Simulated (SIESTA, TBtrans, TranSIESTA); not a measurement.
# Green-function transport: Mo chain with one bond drawn out by 1.4 Å, part 3 of 4

Wanted: T(E) and the current-voltage curve of Mo chain with one bond drawn out by 1.4 Å. The current runs along the third cell vector; the first and last atoms are layers of the leads.

SIESTA 5.4.2, TranSIESTA 5.4.2 and TBtrans 5.4.2; PBE, numerical atomic orbitals (DZP), PseudoDojo norm-conserving files converted to PSML; Green functions with half-infinite leads (the session's first sound run).

So far, transmission at the Fermi level: step 4 (T(E) at 0 V, case first run) 1.17. Also open channels of the lead: step 4 6.00.

**6. Transmission and current under bias, bias 0.25 V**

This step: PBE, numerical atomic orbitals (DZP), PseudoDojo norm-conserving files converted to PSML; open system by non-equilibrium Green functions (TBtrans 5.4.2).

The transmission is formed anew from the Hamiltonian under bias, and the current is its integral weighted by the difference of the leads' Fermi functions.

The input, TBT.fdf:

```
TS.Voltage 0.25 eV
%block TBT.k
  1 0 0 0.0
  0 1 0 0.0
  0 0 1 0.0
%endblock TBT.k
%block TBT.Contour.line
  from -2.0125 eV to 2.0125 eV
  delta 0.025 eV
  method mid-rule
%endblock TBT.Contour.line
TBT.T.Bulk true
TBT.DOS.Gf true
TBT.T.Eig 3
TBT.Elecs.Eta 0.0001 eV
TBT.DOS.A true
TBT.Current.Orb true
%include DEV.fdf
```

On the command line:

```console
$ OMP_NUM_THREADS=1 mpirun -n 4 tbtrans TBT.fdf > main.tbt0.25.out
```

The program printed:

```text
[set-up: chosen lines alone; mixer, timer, moment and ruler lines and repeats of a warning are left out throughout]
                           *  WELCOME TO TBtrans  *
reinit: Reading from file TBT.fdf
reinit: System Label: DEV
tbt: Number of transport k-points = 1
tbt: Electronic temperature (reference)             =  300.0000 K
tbt: Voltage                                        =    0.2500 Volts
tbt:           >> Electrodes <<
tbt: >> Left
tbt:   Chemical shift                               =    0.125000 eV
tbt:   Electronic temperature                       =  300.000000 K
tbt:   Electrode self-energy imaginary Eta          =  0.1000E-03 eV
tbt: >> Right
tbt:   Chemical shift                               =   -0.125000 eV
tbt:   Electronic temperature                       =  300.000000 K
tbt:   Electrode self-energy imaginary Eta          =  0.1000E-03 eV
ts:              >> TBtrans contour <<
 Left principal cell is perfect!
 Right principal cell is perfect!
Region (4): [A]-device
  [ 5 -- 8 ]
  [ 1 -- 4 ]
  [ 5 -- 7 ]
  [ 9 -- 12 ]
  [ 6 -- 8 ]
Region (3): [TRI] device region
tbt: [memory] sum of electrode and sparse: 1.079 MB
tbt: Estimated file size of DEV.TBT.nc: 2.933 MB
[...]
Currents (ensure entire Fermi function window):
Left -> Right, V [V] / I [A]: 0.250000     V / 0.113053E-04 A
Left -> Right, V [V] / P [W]: 0.250000     V / -.140725E-05 W
```

It took 2.8 s on 4 MPI ranks of Arm Neoverse V1, shared host; peak memory 0.19 GiB.

Numbers from this step:

- transmission at the Fermi level: 1.168
- current: 2.26e-5 A, both spins

One spin; bias 0.25 V. Table of transmission by energy, zero at the mean Fermi level:

```
energy (eV)  transmission
     -2.000         0.222
     -1.800         0.268
     -1.600         0.403
     -1.400         0.683
     -1.200         0.847
     -1.000         0.937
     -0.800          1.00
     -0.600          1.06
     -0.400          1.11
     -0.200          1.15
      0.000          1.17
      0.200          1.18
      0.400          1.19
      0.600          1.21
      0.800          1.22
      1.000          1.24
      1.200          1.26
      1.400          1.27
      1.600          1.29
      1.700          1.30
      1.800          1.29
      2.000          1.02
```

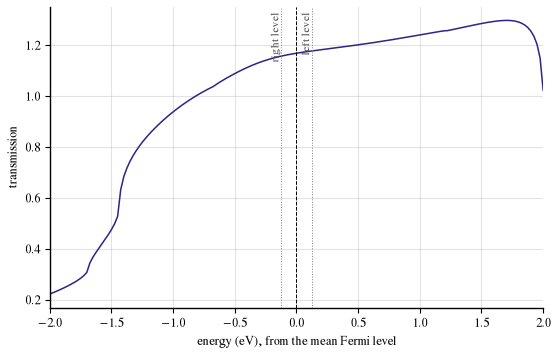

Transmission against energy.

The current is 22.6 μA for both spins, so I/V is 1.17 G0. TBtrans prints one spin, half of that. By hand: Landauer's sum over the window from -0.125 to 0.125 eV: T at five even points is 1.16, 1.16, 1.17, 1.17, 1.18, Simpson's rule gives a mean of 1.17, and I ≈ 77.48 µS × 1.17 × 0.25 V = 22.6 μA, with sharp Fermi edges.

**7. Self-consistent junction under bias, bias 0.5 V**

This step: PBE, numerical atomic orbitals (DZP), PseudoDojo norm-conserving files converted to PSML; open system by non-equilibrium Green functions (TranSIESTA 5.4.2).

The bias moves on to 0.5 V from the last converged density.

The input, DEV.fdf:

```
SystemLabel DEV
NumberOfAtoms 12
NumberOfSpecies 1
%block ChemicalSpeciesLabel
  1 42 Mo
%endblock ChemicalSpeciesLabel
LatticeConstant 1.0 Ang
%block LatticeVectors
  9.000000 0.000000 0.000000
  0.000000 9.000000 0.000000
  0.000000 0.000000 28.400000
%endblock LatticeVectors
AtomicCoordinatesFormat Ang
%block AtomicCoordinatesAndAtomicSpecies
  4.500000 4.500000 1.125000 1
  4.500000 4.500000 3.375000 1
  4.500000 4.500000 5.625000 1
  4.500000 4.500000 7.875000 1
  4.500000 4.500000 10.125000 1
  4.500000 4.500000 12.375000 1
  4.500000 4.500000 16.025000 1
  4.500000 4.500000 18.275000 1
  4.500000 4.500000 20.525000 1
  4.500000 4.500000 22.775000 1
  4.500000 4.500000 25.025000 1
  4.500000 4.500000 27.275000 1
%endblock AtomicCoordinatesAndAtomicSpecies
XC.Functional GGA
XC.Authors PBE
PAO.BasisSize DZP
PAO.EnergyShift 0.01 Ry
PAO.SplitNorm 0.15
Mesh.Cutoff 300 Ry
ElectronicTemperature 300 K
Spin non-polarized
MaxSCFIterations 120
SCF.MustConverge true
SCF.DM.Tolerance 0.002
SCF.H.Tolerance 0.03 eV
TS.SCF.DM.Tolerance 0.0001
TS.SCF.H.Tolerance 3.675e-04 Ry
SCF.Mixer.Method Pulay
SCF.Mixer.Weight 0.1
SCF.Mixer.History 4
WriteMullikenPop 1
%block kgrid.MonkhorstPack
  1 0 0 0.0
  0 1 0 0.0
  0 0 6 0.0
%endblock kgrid.MonkhorstPack
%block TS.Elecs
  Left
  Right
%endblock TS.Elecs
%block TS.Elec.Left
  HS ELEC.TSHS
  DM-init bulk
  chemical-potential Left
  semi-inf-direction -A3
  electrode-position 1
  bulk true
  Eta 0.0001 eV
  Out-of-core true
  tbt.Out-of-core false
%endblock TS.Elec.Left
%block TS.Elec.Right
  HS ELEC.TSHS
  DM-init bulk
  chemical-potential Right
  semi-inf-direction +A3
  electrode-position end -1
  bulk true
  Eta 0.0001 eV
  Out-of-core true
  tbt.Out-of-core false
%endblock TS.Elec.Right
%block TS.ChemPots
  Left
  Right
%endblock TS.ChemPots
%block TS.ChemPot.Left
  mu V/2
  contour.eq
    begin
      C-Left
      T-Left
    end
%endblock TS.ChemPot.Left
%block TS.Contour.C-Left
  part circle
  from -80.0 eV + V/2 to -10 kT + V/2
  points 40
  method g-legendre
%endblock TS.Contour.C-Left
%block TS.Contour.T-Left
  part tail
  from prev to inf
  points 10
  method g-fermi
%endblock TS.Contour.T-Left
%block TS.ChemPot.Right
  mu -V/2
  contour.eq
    begin
      C-Right
      T-Right
    end
%endblock TS.ChemPot.Right
%block TS.Contour.C-Right
  part circle
  from -80.0 eV - V/2 to -10 kT - V/2
  points 40
  method g-legendre
%endblock TS.Contour.C-Right
%block TS.Contour.T-Right
  part tail
  from prev to inf
  points 10
  method g-fermi
%endblock TS.Contour.T-Right
TS.Elecs.Neglect.Principal true
TS.Contours.Eq.Pole 2.5 eV
%block TS.Contours.nEq
  neq
%endblock TS.Contours.nEq
%block TS.Contour.nEq.neq
  part line
  from -|V|/2 - 5 kT to |V|/2 + 5 kT
  delta 0.02 eV
  method mid-rule
%endblock TS.Contour.nEq.neq
SaveElectrostaticPotential true
DM.UseSaveDM true
SolutionMethod transiesta
TS.Voltage 0.5 eV
TS.SCF.dQ.Converge false
TS.Contours.nEq.Eta 0.005 eV
```

On the command line:

```console
$ OMP_NUM_THREADS=1 mpirun -n 4 siesta DEV.fdf > main.scf0.5.out
```

The program printed:

```text
[...]
initatomlists: Number of atoms, orbitals, and projectors:     12   228   216
siesta: k-grid: Number of k-points = 4
ts: Voltage                                         =    0.5000 Volts
Attempting to read DM, EDM from TSDE file... Succeeded...
InitMesh: MESH = 96 x 96 x 300 = 2764800
[...]
iscf     Eharris(eV)        E_KS(eV)     FreeEng(eV)     dDmax    Ef(eV) dHmax(eV)
[...]
ts-scf:   19   -29626.333973   -29626.333314   -29626.333314  0.000176 -3.894209  0.002291
ts-q:    55.019    54.932     1.038    54.932     1.014  0.259E-02
[...]
ts-q:    55.019    54.932     1.038    54.932     1.014  0.237E-02
ts-scf:   22   -29626.328030   -29626.330514   -29626.330514  0.000081 -3.894209  0.001931
[...]
SCF Convergence by DM+H criterion
max |DM_out - DM_in|         :     0.0000814797
max |H_out - H_in|      (eV) :     0.0019307478
     Q(TS) - Q(dev)          :     0.0023658271
SCF cycle converged after 22 iterations
Total charge                  [Q]  :    168.00237
Excess charge                [dQ]  :  2.36583E-03
siesta:         Total =  -22877.040855
siesta:         Fermi =      -3.894209
dhscf: Vacuum level (max, mean) =    0.233871   -0.058573 eV
Job completed
```

Run time: 26 s. Hardware: 4 MPI ranks; peak memory 1.1 GiB.

The potential energy less that at 0 V, bias 0.5 V oscillates, so the rows of the table below give means over windows of 2.5 Å about each position, cut where the curve ends. Its maxima inside the range that stand out by 2 % of the span (Å: eV): 8.0: 0.257, 10.0: 0.230, 12.3: 0.259, 17.2: -0.156, 23.7: -0.237. Its minima: 4.9: 0.233, 9.3: 0.218, 11.2: 0.151, 16.1: -0.258, 20.4: -0.264.

Electrostatic, mean over the points within 1.5 Å of the atoms' projections. Table of potential energy less that at 0 V, bias 0.5 V by z; means over each step:

```
z (Å)  potential energy less that at 0 V, bias 0.5 V (eV)
  0.0                                               0.247
  2.5                                               0.239
  5.0                                               0.234
  7.5                                               0.247
 10.0                                               0.205
 12.5                                               0.187
 15.0                                              -0.125
 17.5                                              -0.203
 20.0                                              -0.248
 22.5                                              -0.242
 25.0                                              -0.239
 27.5                                              -0.247
```

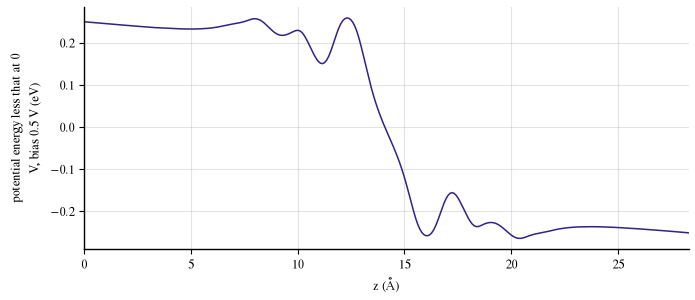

Potential energy less that at 0 V, bias 0.5 V, plotted against z.

The open region is not held to a fixed charge; it ends 0.0024 electron over neutrality, which is small.

**8. Transmission and current under bias, bias 0.5 V**

This step: PBE, numerical atomic orbitals (DZP), PseudoDojo norm-conserving files converted to PSML; open system by non-equilibrium Green functions (TBtrans 5.4.2).

TBT.fdf: that of step 6 with these lines changed.

```diff
@@ -1,2 +1,2 @@
-TS.Voltage 0.25 eV
+TS.Voltage 0.5 eV
 %block TBT.k
```

On the command line:

```console
$ OMP_NUM_THREADS=1 mpirun -n 4 tbtrans TBT.fdf > main.tbt0.5.out
```

The program printed:

```text
[set-up: chosen lines alone; mixer, timer, moment and ruler lines and repeats of a warning are left out throughout]
                           *  WELCOME TO TBtrans  *
reinit: Reading from file TBT.fdf
reinit: System Label: DEV
tbt: Number of transport k-points = 1
tbt: Electronic temperature (reference)             =  300.0000 K
tbt: Voltage                                        =    0.5000 Volts
tbt:           >> Electrodes <<
tbt: >> Left
tbt:   Chemical shift                               =    0.250000 eV
tbt:   Electronic temperature                       =  300.000000 K
[...]
tbt:   Chemical shift                               =   -0.250000 eV
tbt:   Electronic temperature                       =  300.000000 K
tbt:   Electrode self-energy imaginary Eta          =  0.1000E-03 eV
ts:              >> TBtrans contour <<
 Left principal cell is perfect!
 Right principal cell is perfect!
Region (4): [A]-device
  [ 5 -- 8 ]
  [ 1 -- 4 ]
  [ 5 -- 7 ]
  [ 9 -- 12 ]
  [ 6 -- 8 ]
Region (3): [TRI] device region
tbt: [memory] sum of electrode and sparse: 1.079 MB
tbt: Estimated file size of DEV.TBT.nc: 2.933 MB
[...]
Currents (ensure entire Fermi function window):
Left -> Right, V [V] / I [A]: 0.500000     V / 0.224790E-04 A
Left -> Right, V [V] / P [W]: 0.500000     V / -.557517E-05 W
```

Elapsed: 2.8 s, on 4 MPI ranks; peak memory 0.19 GiB.

One spin; bias 0.5 V. The transmission by energy, zero at the mean Fermi level:

```
energy (eV)  transmission
     -2.000         0.224
     -1.800         0.298
     -1.600         0.408
     -1.400         0.526
     -1.200         0.868
     -1.000         0.948
     -0.800          1.01
     -0.600          1.05
     -0.400          1.10
     -0.200          1.14
      0.000          1.16
      0.200          1.18
      0.400          1.19
      0.600          1.21
      0.800          1.22
      1.000          1.24
      1.200          1.25
      1.400          1.27
      1.575          1.28
      1.600          1.28
      1.800          1.22
      2.000          1.02
```

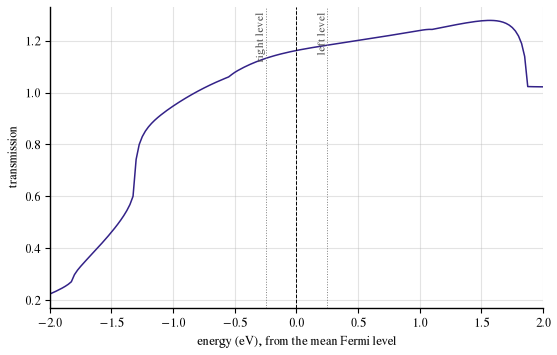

Transmission against energy.

The current is 45.0 μA for both spins, so I/V is 1.16 G0. TBtrans prints one spin, half of that.

**9. The open system under bias, bias 0.75 V**

This step: PBE, numerical atomic orbitals (DZP), PseudoDojo norm-conserving files converted to PSML; open system by non-equilibrium Green functions (TranSIESTA 5.4.2).

The bias moves on to 0.75 V from the last converged density.

DEV.fdf: that of step 7 with these lines changed.

```diff
@@ -134,3 +134,3 @@
 SolutionMethod transiesta
-TS.Voltage 0.5 eV
+TS.Voltage 0.75 eV
 TS.SCF.dQ.Converge false
```

On the command line:

```console
$ OMP_NUM_THREADS=1 mpirun -n 4 siesta DEV.fdf > main.scf0.75.out
```

The program printed:

```text
[...]
initatomlists: Number of atoms, orbitals, and projectors:     12   228   216
siesta: k-grid: Number of k-points = 4
ts: Voltage                                         =    0.7500 Volts
Attempting to read DM, EDM from TSDE file... Succeeded...
InitMesh: MESH = 96 x 96 x 300 = 2764800
[...]
iscf     Eharris(eV)        E_KS(eV)     FreeEng(eV)     dDmax    Ef(eV) dHmax(eV)
[...]
ts-scf:   22   -29626.277165   -29626.280349   -29626.280349  0.000406 -3.894209  0.013382
ts-q:    55.022    54.932     1.042    54.932     1.005  0.618E-03
[...]
ts-q:    55.022    54.932     1.042    54.932     1.006  0.957E-03
ts-scf:   25   -29626.282498   -29626.280815   -29626.280815  0.000095 -3.894209  0.003352
[...]
SCF Convergence by DM+H criterion
max |DM_out - DM_in|         :     0.0000945150
max |H_out - H_in|      (eV) :     0.0033523064
     Q(TS) - Q(dev)          :     0.0009569296
SCF cycle converged after 25 iterations
Total charge                  [Q]  :    168.00096
Excess charge                [dQ]  :  9.56930E-04
siesta:         Total =  -22876.991156
siesta:         Fermi =      -3.894209
dhscf: Vacuum level (max, mean) =    0.358871   -0.061594 eV
Job completed
```

It took 29 s on 4 MPI ranks; peak memory 1.1 GiB.

The potential energy less that at 0 V, bias 0.75 V oscillates, so the rows of the table below give means over windows of 2 Å about each position, cut where the curve ends. Its maxima inside the range that stand out by 2 % of the span (Å: eV): 8.0: 0.384, 10.0: 0.345, 12.3: 0.385, 17.2: -0.232, 23.8: -0.355. Its minima: 5.0: 0.348, 9.3: 0.325, 11.2: 0.222, 16.0: -0.388, 20.4: -0.396.

Electrostatic, mean over the points within 1.5 Å of the atoms' projections. Table of potential energy less that at 0 V, bias 0.75 V by z; means over each step:

```
z (Å)  potential energy less that at 0 V, bias 0.75 V (eV)
    0                                                0.372
    2                                                0.362
    4                                                0.351
    6                                                0.353
    8                                                0.368
   10                                                0.313
   12                                                0.314
   14                                               0.0174
   16                                               -0.322
   18                                               -0.305
   20                                               -0.374
   22                                               -0.368
   24                                               -0.356
   26                                               -0.363
   28                                               -0.373
```

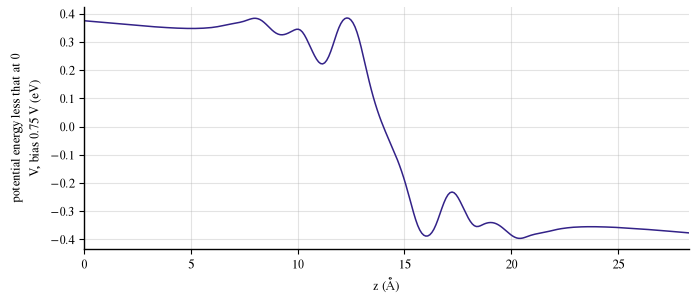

Potential energy less that at 0 V, bias 0.75 V, plotted against z.

The open region is not held to a fixed charge; it ends 9.6e-4 electron over neutrality, which is small.

**10. Transmission and current under bias, bias 0.75 V**

This step: PBE, numerical atomic orbitals (DZP), PseudoDojo norm-conserving files converted to PSML; open system by non-equilibrium Green functions (TBtrans 5.4.2).

TBT.fdf: that of step 8 with these lines changed.

```diff
@@ -1,2 +1,2 @@
-TS.Voltage 0.5 eV
+TS.Voltage 0.75 eV
 %block TBT.k
```

On the command line:

```console
$ OMP_NUM_THREADS=1 mpirun -n 4 tbtrans TBT.fdf > main.tbt0.75.out
```

The program printed:

```text
[set-up: chosen lines alone; mixer, timer, moment and ruler lines and repeats of a warning are left out throughout]
                           *  WELCOME TO TBtrans  *
reinit: Reading from file TBT.fdf
reinit: System Label: DEV
tbt: Number of transport k-points = 1
tbt: Electronic temperature (reference)             =  300.0000 K
tbt: Voltage                                        =    0.7500 Volts
tbt:           >> Electrodes <<
tbt: >> Left
tbt:   Chemical shift                               =    0.375000 eV
tbt:   Electronic temperature                       =  300.000000 K
[...]
tbt:   Chemical shift                               =   -0.375000 eV
tbt:   Electronic temperature                       =  300.000000 K
tbt:   Electrode self-energy imaginary Eta          =  0.1000E-03 eV
ts:              >> TBtrans contour <<
 Left principal cell is perfect!
 Right principal cell is perfect!
Region (4): [A]-device
  [ 5 -- 8 ]
  [ 1 -- 4 ]
  [ 5 -- 7 ]
  [ 9 -- 12 ]
  [ 6 -- 8 ]
Region (3): [TRI] device region
tbt: [memory] sum of electrode and sparse: 1.079 MB
tbt: Estimated file size of DEV.TBT.nc: 2.933 MB
[...]
Currents (ensure entire Fermi function window):
Left -> Right, V [V] / I [A]: 0.750000     V / 0.334296E-04 A
Left -> Right, V [V] / P [W]: 0.750000     V / -.123617E-04 W
```

Wall time 2.9 s (4 MPI ranks); peak memory 0.19 GiB.

One spin; bias 0.75 V. Table of transmission by energy, zero at the mean Fermi level:

```
energy (eV)  transmission
     -2.000         0.228
     -1.800         0.323
     -1.600         0.413
     -1.400         0.515
     -1.200         0.669
     -1.000         0.970
     -0.800          1.01
     -0.600          1.05
     -0.400          1.09
     -0.200          1.13
      0.000          1.15
      0.200          1.17
      0.400          1.19
      0.600          1.21
      0.800          1.22
      1.000          1.23
      1.200          1.25
      1.400          1.26
      1.425          1.26
      1.600          1.24
      1.800          1.02
      2.000          1.02
```

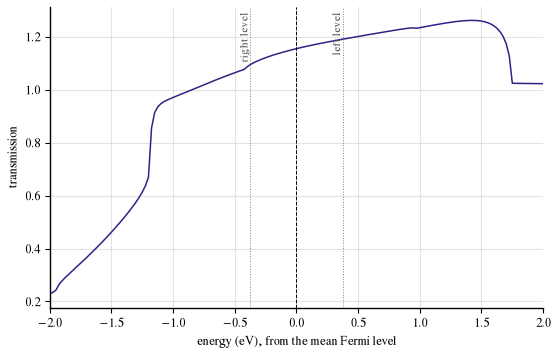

Transmission against energy.

The current is 66.9 μA for both spins, so I/V is 1.15 G0. TBtrans prints one spin, half of that.

**11. Transmission and current under bias, bias 1 V**

The self-consistent run for this step, of the same form as before, is left out; it ended after 24 cycles with 0.0014 electron out of balance.

TBT.fdf: that of step 10 with these lines changed.

```diff
@@ -1,2 +1,2 @@
-TS.Voltage 0.75 eV
+TS.Voltage 1.0 eV
 %block TBT.k
```

On the command line:

```console
$ OMP_NUM_THREADS=1 mpirun -n 4 tbtrans TBT.fdf > main.tbt1.out
```

The program printed:

```text
[set-up: chosen lines alone; mixer, timer, moment and ruler lines and repeats of a warning are left out throughout]
                           *  WELCOME TO TBtrans  *
reinit: Reading from file TBT.fdf
reinit: System Label: DEV
tbt: Number of transport k-points = 1
tbt: Electronic temperature (reference)             =  300.0000 K
tbt: Voltage                                        =    1.0000 Volts
tbt:           >> Electrodes <<
tbt: >> Left
tbt:   Chemical shift                               =    0.500000 eV
tbt:   Electronic temperature                       =  300.000000 K
[...]
tbt:   Chemical shift                               =   -0.500000 eV
tbt:   Electronic temperature                       =  300.000000 K
tbt:   Electrode self-energy imaginary Eta          =  0.1000E-03 eV
ts:              >> TBtrans contour <<
 Left principal cell is perfect!
 Right principal cell is perfect!
Region (4): [A]-device
  [ 5 -- 8 ]
  [ 1 -- 4 ]
  [ 5 -- 7 ]
  [ 9 -- 12 ]
  [ 6 -- 8 ]
Region (3): [TRI] device region
tbt: [memory] sum of electrode and sparse: 1.079 MB
tbt: Estimated file size of DEV.TBT.nc: 2.933 MB
[...]
Currents (ensure entire Fermi function window):
Left -> Right, V [V] / I [A]:  1.00000     V / 0.440851E-04 A
Left -> Right, V [V] / P [W]:  1.00000     V / -.215620E-04 W
```

Wall time 2.8 s (4 MPI ranks); peak memory 0.2 GiB.

One spin; bias 1 V. Table of transmission by energy, zero at the mean Fermi level:

```
energy (eV)  transmission
     -2.000         0.258
     -1.800         0.334
     -1.600         0.420
     -1.400         0.516
     -1.200         0.622
     -1.000          1.01
     -0.800          1.02
     -0.600          1.04
     -0.400          1.07
     -0.200          1.12
      0.000          1.15
      0.200          1.17
      0.400          1.19
      0.600          1.21
      0.800          1.22
      1.000          1.23
      1.200          1.24
      1.275          1.25
      1.400          1.24
      1.600          1.12
      1.800          1.02
      2.000          1.02
```

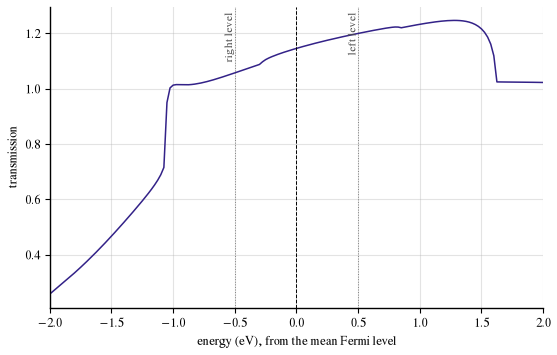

Transmission, plotted against energy.

The current is 88.2 μA for both spins, so I/V is 1.14 G0. TBtrans prints one spin, half of that.

(Continued in part 4 of 4.)

[Logs are printed without paths, hosts, clocks, repeated set-up lines and the standing remarks that a program may print on its own settings, such as how far it seeks lower states.]

[Hosts, paths, dates, database ids (printed as entryN), source tags and the programs' standing remarks are cut or masked in the printed files.]

[The hand estimate by Mott's formula is printed only where it lies within 25 % of the full integral.]
